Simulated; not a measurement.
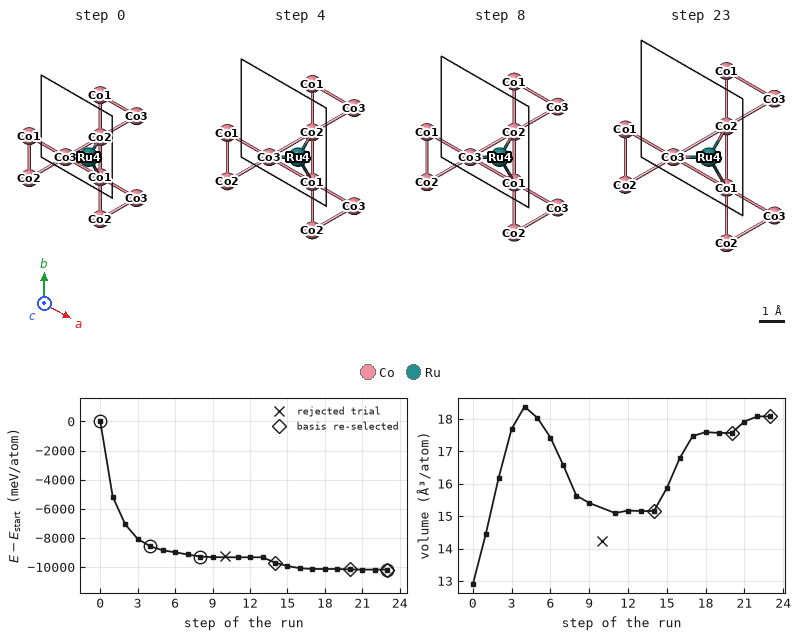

Frames of a relaxation of crystalline Co₃Ru (a generated structure, set up in P3m1) (coarse preliminary run), marked on the history of the run. The picture is a ball-and-stick view of the cell of the calculation, seen along the c axis.

Method: DFT PBE, scalar-relativistic, plane waves, PAW.

Input
```yaml
crystal:
  lattice:
    - [3.30637455, 0.0, 0.0]
    - [-1.65318728, 2.86340436, 0.0]
    - [0.0, 0.0, 5.4473273]
  atoms:
    - { symbol: Co, position: [0.82911199, 0.17088801, 0.63951743], spin: 3.0 }
    - { symbol: Co, position: [0.82911199, 0.65822398, 0.63951743], spin: 3.0 }
    - { symbol: Co, position: [0.34177602, 0.17088801, 0.63951743], spin: 3.0 }
    - { symbol: Ru, position: [0.66666667, 0.33333333, 0.90141323] }
basis:
  ecutwfc: 420
kpoints:
  mp_grid: { grid: [6, 6, 4] }
hamiltonian:
  xc: pbe
scf:
  occupations: { method: gaussian, width: 0.1 }
  lower_state_search: "off"
output:
  forces: true
  stress: true
  eigenvalues: true
  populations: true
magnetization:
  spin_polarized: true
relax:
  adjacent_minimum: "off"
  f_tol: 0.04
  max_steps: 70
  cell: { stress_tol: 0.4 }
```

Run as
```bash
dft run input.yaml --threads 4 --pin off --max-ram 8192MiB --backend cpu --events-out ev --progress --plain --runs-dir out
```

What happens along the run?

Answer. The largest move relative to the cell is that of Ru4, 0.67 Å along +c. Largest moves by element: Ru 0.67 Å, Co 0.25 Å. The volume changes by +40.2 %, with a = b 3.306 → 4.710 Å (+42.5 %), c 5.447 → 3.764 Å (−30.9 %). Some distances before and after: Co1–Ru4 4.127 → 2.363 Å, Co1–Co2 1.611 → 2.475 Å, Co1–Ru4 (another image) 1.703 → 2.363 Å, Co1–Co2 (another image) 1.695 → 2.235 Å. New bonds form: Co1–Ru4 (4.13 → 2.36 Å), Co2–Ru4 (4.13 → 2.36 Å), Co3–Ru4 (4.13 → 2.36 Å). Among the angles between lasting bonds that change: Co1–Ru4–Co2 56.5° → 63.2°, Co2–Co1–Ru4 118.2° → 121.6°, Co2–Co1–Ru4 61.8° → 58.4°. The space group (tolerance 0.01 Å) goes from P3m1 (No. 156) to P-6m2 (No. 187). Over 19 accepted moves (23 points after the start) the energy falls by 10171 meV per atom. The largest force component goes from 63 to 0.017 eV/Å. Pressure: 342.23 GPa at the start and 0.20 GPa at the end. The line search rejected the trial step at point 10 of the run. At 3 points the geometry stayed and the basis and grid were re-selected for the new cell (energy shift of 365 meV per atom at most each time). The program noted that the starting moments weren't kept. The run may lie on a higher electronic state than the lowest, so the end point isn't shown to be the ground-state structure. The run took 3.7 min on 4 threads of Arm Neoverse V1, on a shared host, peak memory 0.63 GiB. From step 0 to 4: Ru4 moves most (0.44 Å), volume +42.6 %, energy −8564 meV per atom. From step 4 to 8: Ru4 moves most (0.34 Å), volume −14.9 %, energy −712 meV per atom. From step 8 to 23: Ru4 moves most (0.07 Å), volume +15.6 %, energy −896 meV per atom.

| step | E − E(0), meV/atom | largest force component, eV/Å | pressure, GPa | volume, Å³/atom | note |
| --- | --- | --- | --- | --- | --- |
| 0 | 0.00 | 62.5201 | 342.23 | 12.893 |  |
| 1 | -5172.45 | 21.0957 | 169.73 | 14.443 |  |
| 2 | -7063.28 | 9.7226 | 92.65 | 16.189 |  |
| 3 | -8065.23 | 4.2277 | 43.98 | 17.694 |  |
| 4 | -8563.64 | 1.9427 | 10.70 | 18.379 |  |
| 5 | -8844.95 | 1.7572 | 2.14 | 18.030 |  |
| 6 | -8984.98 | 2.1463 | -3.10 | 17.426 |  |
| 7 | -9130.21 | 2.4813 | -2.46 | 16.567 |  |
| 8 | -9275.33 | 1.6549 | 1.13 | 15.637 |  |
| 9 | -9316.26 | 0.1912 | -7.34 | 15.407 |  |
| 10 | -9255.23 | 1.7188 | 23.71 | 14.235 | rejected |
| 11 | -9325.52 | 0.0819 | 1.29 | 15.095 |  |
| 12 | -9325.05 | 0.0424 | -0.01 | 15.173 |  |
| 13 | -9325.22 | 0.0010 | 0.04 | 15.158 |  |
| 14 | -9690.04 | 0.0461 | 28.93 | 15.158 | same geometry, new basis |
| 15 | -9925.60 | 0.1485 | 19.05 | 15.867 |  |
| 16 | -10073.50 | 0.1523 | 8.18 | 16.792 |  |
| 17 | -10125.28 | 0.0386 | 1.32 | 17.473 |  |
| 18 | -10127.28 | 0.0855 | -0.25 | 17.593 |  |
| 19 | -10127.44 | 0.0124 | 0.08 | 17.568 |  |
| 20 | -10158.25 | 0.0417 | 3.20 | 17.568 | same geometry, new basis |
| 21 | -10169.26 | 0.0513 | 1.00 | 17.920 |  |
| 22 | -10170.85 | 0.0155 | 0.19 | 18.078 |  |
| 23 | -10171.32 | 0.0173 | 0.20 | 18.078 | same geometry, new basis |
